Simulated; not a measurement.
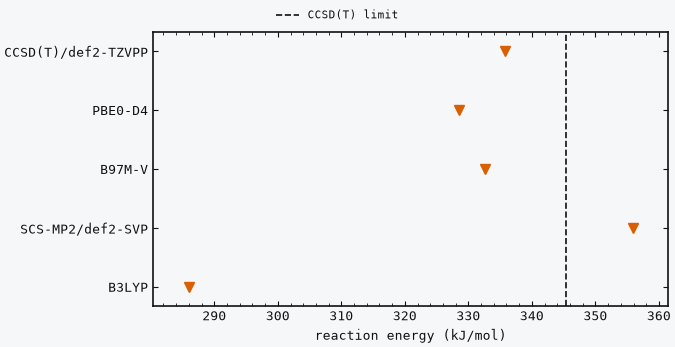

Electronic reaction energy of SnBr₂F₂ ([F][Sn]([F])([Br])[Br]) → BrF (FBr) + SnBrF ([F][Sn][Br]) [singlet] (SMILES in brackets) at several levels (functionals in def2-TZVPP unless a basis is named), isolated molecules at PBE0-D4 triple-zeta geometries, minima by their frequencies, no zero-point or thermal terms. The line is frozen-core CCSD(T) at the basis limit (MP2 extrapolated from triple and quadruple zeta, plus CCSD(T) less MP2 in a smaller set). No dispersion term is added to B3LYP. The distance of CCSD(T)/def2-TZVPP and SCS-MP2/def2-SVP to the limit includes basis error. Core potentials past Kr. The limit lies 9.5 kJ/mol from CCSD(T)/def2-TZVPP, so the line itself is uncertain by a part of that.

What do zero-point energy and temperature add?

Zero-point change −4.9 kJ/mol; at 298.15 K and 1 bar the CCSD(T) limit plus thermal terms gives an enthalpy of reaction of 340.8 and a free energy of 294.4 kJ/mol (harmonic PBE0-D4 modes, ideal gas).

Give the values.

| level | kJ/mol | less CCSD(T) limit |
| --- | --- | --- |
| CCSD(T)/def2-TZVPP | 335.8 | −9.5 |
| PBE0-D4 | 328.5 | −16.8 |
| B97M-V | 332.6 | −12.7 |
| SCS-MP2/def2-SVP | 355.9 | 10.6 |
| B3LYP | 285.9 | −59.4 |
| CCSD(T) limit | 345.3 | 0.0 |

Caveats: no scalar relativity up to krypton; outer-core shells are correlated without core-valence functions, which makes the correlated values less sure; spin-orbit coupling is left out, and with Sn it can shift these values.
